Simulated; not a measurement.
# Quasiparticle gap of SnTe (puckered layers in the stacking of the orthorhombic crystal), part 2 of 3

How far does one-shot GW move the PBE gap of SnTe (puckered layers in the stacking of the orthorhombic crystal)?

PBE, then G0W0 on it, plane waves, PAW. Known limits of the many-body steps: finite bands, screening cutoff and k mesh; no spin-orbit coupling in G0W0; screening cutoff under 40 eV in some runs.

So far. Step 2 (Relaxing the structure): The program's warnings for this run: band table not solved further; dispersion switch in reach; relaxed geometry near dispersion switch.

**3. The PBE band structure**

Levels along a band path and on the mesh show where this functional puts the band edges.

This step: DFT, PBE, plane waves, PAW; PAW set soft_1.

The cell differs from the one that the last finished run ended in (c 45.500 → 41.600 Å).

input.yaml

```yaml
crystal:
  lattice:
    - [4.6996032096, 0.0, 0.0]
    - [0.0, 4.544719793, 0.0]
    - [0.0, 0.0, 41.6]
  atoms:
    - { symbol: Sn, position: [0.0794067284, 0.25, 0.3905027063] }
    - { symbol: Sn, position: [0.5813456068, 0.75, 0.4603945484] }
    - { symbol: Te, position: [0.5175061868, 0.75, 0.3897058826] }
    - { symbol: Te, position: [0.0158126123, 0.25, 0.4604911314] }
    - { symbol: Sn, position: [0.9205932716, 0.75, 0.6094972937] }
    - { symbol: Sn, position: [0.4186543932, 0.25, 0.5396054516] }
    - { symbol: Te, position: [0.4824938132, 0.25, 0.6102941174] }
    - { symbol: Te, position: [0.9841873877, 0.75, 0.5395088686] }
  periodic: [true, true, false]
kpoints:
  mp_grid: { grid: [4, 4, 1] }
  band_path:
    path: [[0, 0, 0], [0.5, 0, 0], [0.5, 0.5, 0], [0, 0.5, 0], [0, 0, 0]]
    npoints: 10
hamiltonian:
  xc: pbe
  pseudopotentials: { kind: paw, paw: { folder: soft_1 } }
scf:
  occupations: { method: fermi_dirac, width: 0.02 }
  n_extra_bands: 6
output:
  eigenvalues: true
  forces: true
  stress: true
  write_density: true
  write_potential: true
  elf: true
  volumetric_format: npy
```

On the command line:

```sh
> dft run input.yaml --threads 3 --pin off --max-ram 92160MiB --backend cuda --events-out ev --progress --plain --runs-dir out --devices 1 --max-vram 13GiB
```

Numbers of over 12 decimals in the logs are rounded to 6 here.

What it wrote:

```text
[...]
GPUs: using 1 of 1 available (devices: 1).
[...]
GPU FFT provider: cuFFT
GPU libraries: cuBLAS 13.8.2, cuFFT 12.4.0, cuSOLVER 12.3.4
Crystal: 8 atoms, lattice volume = 888.509 Å³
Basis set: ecut = 420 eV, 17335 PW (Γ), exchange–correlation on 64×64×576 points (8 copies of the dense FFT grid, shifted against one another)
Bands: 66, of which v1, the nominal top of the filled ones, is band 60 counted from 1 (59 counted from 0)
Symmetry: 4 space group operations
[...]
k-points: 9 of 16
[...]
GPU buffer pool allocated for 294912 grid points (all kernels)
[...]
SCF iter  10: F=-52019.328265 eV  HF=-52019.328265 eV  |F-HF|=3.11e-8  |Δ(HF+E_count)|=   4.82e-8  Δρ=1.89e-6  dr2=4.46e-8  ethr=8.33e-11  ⟨swp⟩=25.4  Hψ=6809  notcnv=0
SCF 1 converged in 10 iterations: F = -52019.328265 eV  dr2 = 4.46e-8
[...]
NSCF: frozen V_eff on 41 k-points
SCF converged after 10 iterations
Free energy (F): -52019.328265 eV
[...]
Internal energy: -52019.328265 eV  (E = F + TS)
E sigma→0 (E₀):  -52019.328265 eV
Fermi energy:    -3.964373 eV
[...]
--- Forces (eV/Å), atoms counted from 1 ---
  atom   1  Sn     0.01060343    -0.00000000     0.01867937
  atom   2  Sn    -0.00466413    -0.00000000    -0.05183821
  atom   3  Te    -0.00976436     0.00000000     0.00661053
  atom   4  Te     0.02523557     0.00000000    -0.05562517
  atom   5  Sn    -0.01060343     0.00000000    -0.01867937
  atom   6  Sn     0.00466413     0.00000000     0.05183821
  atom   7  Te     0.00976436    -0.00000000    -0.00661053
  atom   8  Te    -0.02523557    -0.00000000     0.05562517
  max |Σ_I F_I| component: 1.39e-17 eV/Å
--- 2D stress c σ (N/m, compression-positive) ---
       -0.280782      -0.000000       0.000000
       -0.000000       0.070350       0.000000
        0.000000       0.000000       0.000000
  P = ½ c Tr σ = -0.1052 N/m
--- Band table (eV; the first three rows and the last of 9) ---
  k-point 0: bands = [... 56 lower, -5.8956, -5.8002, -5.0858, -4.8023, -3.3145, -2.0369, -1.7519 (-1.7519°), -1.6746 (-1.6746°), ... 2 higher]
  k-point 1: bands = [... 56 lower, -5.4136, -5.2827, -4.9867, -4.9654, -3.2044, -2.7519, -2.4783, -2.2598, ... 2 higher]
  k-point 2: bands = [... 56 lower, -5.1072, -5.1072, -4.8256, -4.8256, -3.2755, -3.2755, -3.0522, -3.0522, ... 2 higher]
  k-point 8: bands = [... 56 lower, -6.0299, -6.0299, -5.7948, -5.7948, -1.8391, -1.8391, -1.7036, -1.7036, ... 2 higher]
  ° read free of the cell's end (the report's vacuum.weakly_bound_levels)
```

Elapsed: 15 s, on 1 × NVIDIA H100 80GB HBM3 (shared by 6 runs) with 3 threads of AMD EPYC 7R13 (Zen 3), shared host; peak memory 1.4 GiB; 12 s of CPU time.

This step gave:

```yaml
filled_bands: 60
gap: 0.6995 eV
valence_top_at: k = (0.400, 0.000, 0.000)
conduction_bottom_at: k = (0.400, 0.000, 0.000)
least_direct_gap: 0.6995 eV
cell_height: 41.6 Å
thickness_between_outer_atoms: 9.176 Å
ionisation_potential_top_face: 4.211 eV
electron_affinity_top_face: 3.512 eV
```

Over mesh and path the gap is 0.699 eV, direct, at k = (0.400, 0.000, 0.000). On the 4×4×1 mesh alone the same run gives 1.252 eV, so that mesh misses an edge of PBE: 1.252 − 0.699 = +0.553 eV.

Electronic bands along the path, in eV, zero at the top of the highest nominally filled band:

| point | band 57 | band 58 | band 59 | band 60 | band 61 | band 62 | band 63 | band 64 |
| --- | --- | --- | --- | --- | --- | --- | --- | --- |
| Γ | -1.68 | -1.59 | -0.87 | -0.59 | 0.90 | 2.17 | 2.46 | 2.54 |
| X | -0.73 | -0.56 | -0.39 | -0.37 | 0.92 | 1.01 | 1.04 | 1.25 |
| S | -1.82 | -1.82 | -1.58 | -1.58 | 2.37 | 2.37 | 2.51 | 2.51 |
| Y | -0.90 | -0.90 | -0.61 | -0.61 | 0.94 | 0.94 | 1.16 | 1.16 |
| Γ | -1.68 | -1.59 | -0.87 | -0.59 | 0.90 | 2.17 | 2.46 | 2.54 |

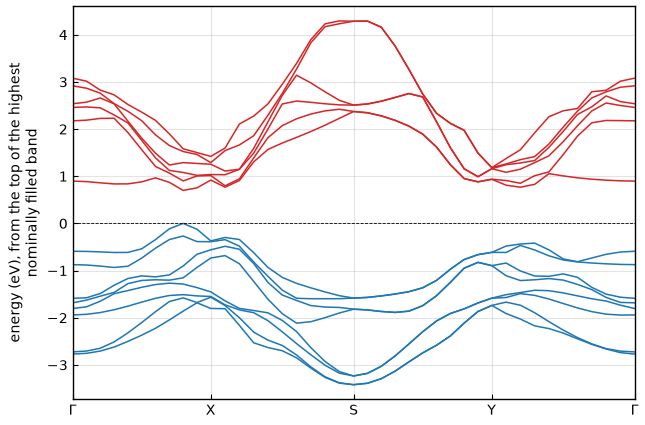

Electronic bands along the path; lines of filled and empty bands in two colours.

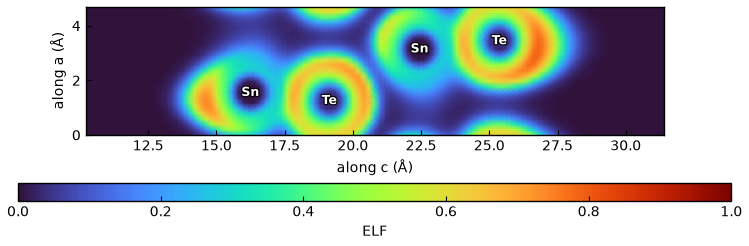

ELF in the ca plane at fractional y = 0.250, with atoms of Sn and Te within 0.2 Å of it. It is the smooth field of the valence electrons, not physical close to the nuclei. The map starts off the cell's origin, so that atoms lie inside it. The far vacuum is left out of the map.

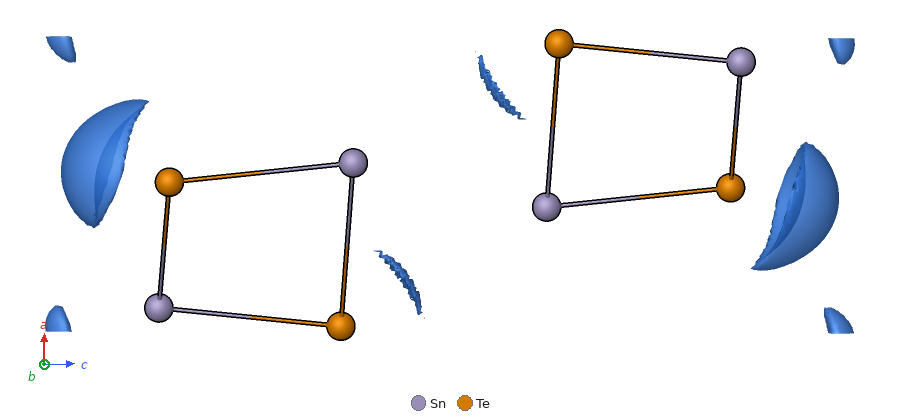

Surface of ELF = 0.71.

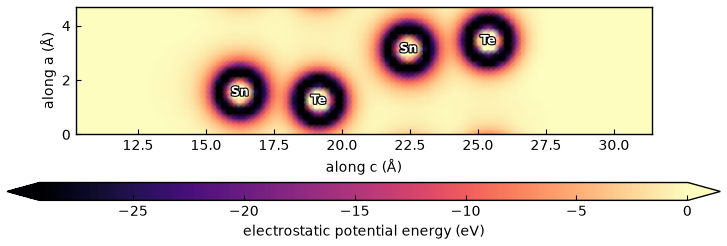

Electrostatic potential energy in the ca plane at fractional y = 0.250, with atoms of Sn and Te within 0.2 Å of it. With pseudopotentials it is smooth inside the atoms' cores, unlike the true potential. The map starts off the cell's origin, so that atoms lie inside it. The far vacuum is left out of the map.

**4. G0W0 on the 4×4×1 mesh**

G0W0 replaces the xc potential by a self-energy built once from the orbitals of the start. Levels are corrected in the window of bands that the input names, at points of the mesh.

This step: G0W0 on PBE, plane waves, PAW; PAW set soft_1.

input.yaml, the sections that differ from step 3:

```yaml
kpoints:
  mp_grid: { grid: [4, 4, 1] }
scf:
  occupations: { method: fixed }
  convergence: { dr2_threshold: 1.0e-10 }
gw:
  n_empty_bands: 1181
  ecut_chi: 70.0
  qp_bands: [v2, c2]
  qp_kpoints: band_edges
  screening: { model: contour_deformation }
# crystal, hamiltonian: as in step 3
# output: removed
```

What it wrote:

```text
GPUs: using 1 of 1 available (devices: 1).
[...]
GPU FFT provider: cuFFT
GPU libraries: cuBLAS 13.8.2, cuFFT 12.4.0, cuSOLVER 12.3.4
Crystal: 8 atoms, lattice volume = 888.509 Å³
Basis set: ecut = 420 eV, 17335 PW (Γ)
Bands: 72, of which v1, the nominal top of the filled ones, is band 60 counted from 1 (59 counted from 0)
Symmetry: 4 space group operations
[...]
k-points: 9 of 16
[...]
GPU buffer pool allocated for 294912 grid points (all kernels)
[...]
SCF iter  13: F=-52019.328292 eV  HF=-52019.328292 eV  |F-HF|=1.96e-10  |Δ(HF+E_count)|=  2.91e-11  Δρ=3.87e-8  dr2=9.64e-11  ethr=1.00e-12  ⟨swp⟩=23.6  Hψ=4171  notcnv=0
SCF 1 converged in 13 iterations: F = -52019.328292 eV  dr2 = 9.64e-11
[...]
the band table was solved once the SCF had ended and its energy, with any forces and stress, was formed, with the checks that follow a solve (3572 applications of the Hamiltonian). They found nothing against the state; the energy, forces and stress were not computed again (output.eigenvalues in the input reference)
[...]
WARN: eigensolver did not converge (k=8): 2 band(s) unlocked after 6 eigensolves, warm-restarted (20 sweeps on the last) at ethr=1.92e-11 eV (storage-precision floor; scheduled 1.00e-12 eV) (lowest unlocked band 1244, counted from 0; max residual 6.01e-5 eV among the unlocked bands, 6.01e-5 eV over every band; other slots of this pass that fall short are told together in one closing line; warning suppressed until the next SCF loop or pass starts)
G₀W₀ screening: q 1/9
[... further progress lines ...]
SCF converged after 13 iterations
Free energy (F): -52019.328292 eV
[...]
Internal energy: -52019.328292 eV  (E = F + TS)
E sigma→0 (E₀):  -52019.328292 eV
Fermi energy:    -4.582825 eV
[...]
--- Band table (eV; the first three rows and the last of 9) ---
  k-point 0: bands = [... 56 lower, -5.8955, -5.8000, -5.0857, -4.8021, -3.3143, -2.0365, -1.7517 (-1.7517°), -1.6744 (-1.6744°), ... 8 higher]
  k-point 1: bands = [... 56 lower, -5.4134, -5.2825, -4.9866, -4.9652, -3.2042, -2.7518, -2.4781, -2.2597, ... 8 higher]
  k-point 2: bands = [... 56 lower, -5.1070, -5.1070, -4.8254, -4.8254, -3.2754, -3.2754, -3.0520, -3.0520, ... 8 higher]
  k-point 8: bands = [... 56 lower, -6.0298, -6.0298, -5.7947, -5.7947, -1.8389, -1.8389, -1.7034, -1.7034, ... 8 higher]
  ° read free of the cell's end (the report's vacuum.weakly_bound_levels)
--- G₀W₀: contour deformation, 7 samples at zero and on the imaginary axis and 1 off it, 16 q-points, 1181 empty bands' worth ---
  eigenvalues of the whole cell's RPA ε∞ on this k-mesh (on a slab, of 1 + 4πα/V) = 1.2731, 7.4167, 7.5072; static W/v taken at q = 0 is 0.291187
  band pass: the eigensolver left bands unlocked in 1 slot; of largest residual, k=8: 1 band unlocked, the lowest band 1245 (counted from 1), max residual 4.03e-5 eV over all its bands; `*` marks the rows of those k-points, and any row can be off: every row's sums read bands of every k-point
  bands read: the sum over 1241 bands ends inside a degenerate multiplet in 3 slots, whose members it reads at an even weight; the widest, k=2: bands 1241 to 1242 (counted from 1) at 1/2 each
  gw.qp_kpoints: band_edges: 6 of 9 stored k-points solved, in 1 pass; an edge of the gap read off the rows below is read off those points alone
    valence top: of the k-points left out ik 7 came nearest to being solved in a further pass, in band 60 (counted from 1, as in the quasiparticle table): it holds the edge there only if its correction is more favourable than any solved in that band by at least 0.773 eV; those differ by 0.101 eV
    conduction bottom: of the k-points left out ik 7 came nearest to being solved in a further pass, in band 61 (counted from 1, as in the quasiparticle table): it holds the edge there only if its correction is more favourable than any solved in that band by at least 0.809 eV; those differ by 0.078 eV
    ik  band        ε_KS         Σx   Σc(E_QP)       V_xc       Z   E_QP_lin       E_QP  E_QP is
     0    59     -5.0857   -14.6779     1.1876   -13.1845  0.7086    -5.3953    -5.3915  root
     0    60     -4.8021   -15.1467     1.1649   -13.6830  0.7127    -5.1042    -5.1009  root
     0    61     -3.3143    -7.3146    -3.0866   -10.4167  0.7303    -3.2989    -3.2989  root
     0    62     -2.0365    -6.3422    -3.4274    -9.8415  0.7259    -1.9656    -1.9646  root
     1    59     -4.9866   -14.7550     1.0018   -13.4762  0.7101    -5.2665    -5.2636  root
     1    60     -4.9652   -14.5933     0.8128   -13.5051  0.7163    -5.2433    -5.2407  root
     1    61     -3.2042    -7.1871    -3.1710   -10.3959  0.7308    -3.1664    -3.1664  root
     1    62     -2.7518    -8.1725    -3.2983   -11.5936  0.7274    -2.6286    -2.6291  root
     2    59     -4.8254   -13.7062     0.5262   -12.9064  0.7151    -5.1018    -5.0991  root
     2    60     -4.8254   -13.7062     0.5262   -12.9064  0.7151    -5.1018    -5.0991  root
     2    61     -3.2754    -8.6849    -2.9807   -11.7448  0.7291    -3.1960    -3.1962  root
     2    62     -3.2754    -8.6849    -2.9807   -11.7448  0.7291    -3.1960    -3.1962  root
     3    59     -4.9473   -14.6482     0.8101   -13.5785  0.7142    -5.2094    -5.2070  root
     3    60     -4.7493   -14.6138     0.7277   -13.6446  0.7156    -4.9928    -4.9908  root
     3    61     -3.3308    -7.0926    -3.1345   -10.2559  0.7328    -3.3019    -3.3019  root
     3    62     -2.6488    -8.4404    -3.2910   -11.8546  0.7246    -2.5251    -2.5256  root
     4    59     -4.7716   -14.5286     0.8186   -13.4227  0.7134    -5.0619    -5.0589  root
     4    60     -4.6652   -14.8405     0.8076   -13.7613  0.7160    -4.9393    -4.9367  root
     4    61     -3.2860    -7.8422    -3.1980   -11.1340  0.7313    -3.1919    -3.1922  root
     4    62     -3.0372    -8.1277    -3.2547   -11.5063  0.7256    -2.9127    -2.9133  root
     6    59     -4.5995   -13.5647     0.2483   -13.1123  0.7190    -4.8050    -4.8036  root
     6    60     -4.5828   -13.2176     0.1138   -12.9057  0.7261    -4.7821    -4.7809  root
     6    61     -3.2927    -9.4407    -2.6416   -12.1098  0.7275    -3.2651    -3.2651  root
     6    62     -3.1970    -8.3090    -3.0935   -11.4985  0.7280    -3.1008    -3.1011  root
```

Run time: 98 s. Hardware: 1 × NVIDIA H100 80GB HBM3 (shared by 6 runs) with 3 threads; peak memory 6.8 GiB.

Numbers from this step:

* bands summed: 1241
* plane waves in the screening matrix: 1177
* q-points in the mesh: 16
* G0W0 gap over the corrected points: 1.479 eV
* k of the valence top: -0.5, 0, 0
* k of the conduction bottom: 0.25, 0, 0
* starting gap on the mesh: 1.252 eV
* Z at the valence top: 0.7261
* Z at the conduction bottom: 0.7328
* least direct G0W0 gap over the corrected points: 1.516 eV

Over 6 of 9 irreducible mesh points the G0W0 gap is 1.479 eV, from k = (-0.500, 0.000, 0.000) to k = (0.250, 0.000, 0.000). The PBE gap of this run on the mesh is 1.252 eV. The two states that bound the G0W0 gap lie that far apart at the start, so the correction of the gap is 1.479 − 1.252 = +0.227 eV. The program's warnings for this run: eigensolver not converged.

Labels follow the order of the start: v1 is the top filled band, c1 the lowest empty one; levels that stay degenerate share a row, the window can cut a multiplet, doubted levels are not marked in this list, bands outside the window were not corrected, and the list may be a part of the corrected levels. The levels before and after the correction (eV, zero at the valence-band top of each column):

```csv
,conduction bottom,valence top
Kohn-Sham,1.25,0.00
G0W0,1.48,0.00
```

```csv
,level,occupation,energy (eV)
Kohn-Sham,(0.25 0 0) v2,2,-0.364
Kohn-Sham,(0.25 0 0) v1,2,-0.166
Kohn-Sham,(0.25 0 0) c1,0,1.252
Kohn-Sham,(0.25 0 0) c2,0,1.934
Kohn-Sham,(-0.5 0 0) v2,2,-0.017
Kohn-Sham,(-0.5 0 0) v1,2,0.000
Kohn-Sham,(-0.5 0 0) c1,0,1.290
Kohn-Sham,(-0.5 0 0) c2,0,1.386
G0W0,(0.25 0 0) v2,2,-0.426
G0W0,(0.25 0 0) v1,2,-0.210
G0W0,(0.25 0 0) c1,0,1.479
G0W0,(0.25 0 0) c2,0,2.255
G0W0,(-0.5 0 0) v2,2,-0.023
G0W0,(-0.5 0 0) v1,2,0.000
G0W0,(-0.5 0 0) c1,0,1.516
G0W0,(-0.5 0 0) c2,0,1.680
```

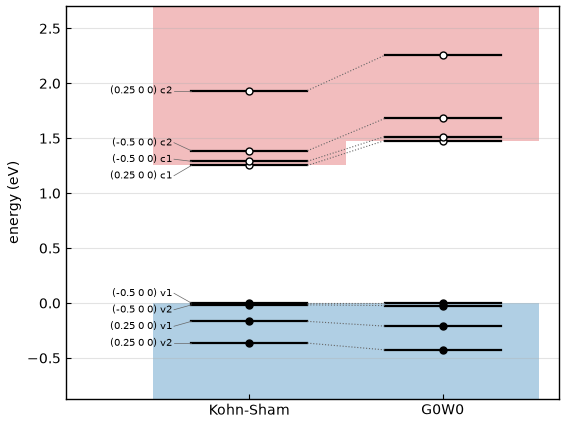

Levels before and after the correction. Shaded: valence and conduction bands. Filled marks are occupied levels, open marks empty ones.

The parts of the quasiparticle energy for the two states that bound the G0W0 gap, in eV on the run's own scale (QP = start + Σx + Σc − Vxc, with Σc at the quasiparticle energy):

```csv
edge,k,band,start,Σx,Σc,Vxc,Z,QP
valence top,"(-0.500, 0.000, 0.000)",60,−4.583,−13.218,0.114,−12.906,0.726,−4.781
conduction bottom,"(0.250, 0.000, 0.000)",61,−3.331,−7.093,−3.135,−10.256,0.733,−3.302
```

[end of part 2 of 3]

[Paths, hosts, dates, memory and timing lines, banners, echoed tables and standing remarks are left out of the program output.]

[Logs are printed without paths, hosts, clocks, repeated set-up lines and the standing remarks that a program may print on its own settings, such as how far it seeks lower states.]

[Runs of the session that timed out or met a known fault of the program may be left out.]

[Cells called generated may have been cut or substituted from an entry of the Crystallography Open Database or the Materials Project.]

[Hosts, paths, dates, database ids (printed as entryN), source tags and the programs' standing remarks are cut or masked in the printed files.]
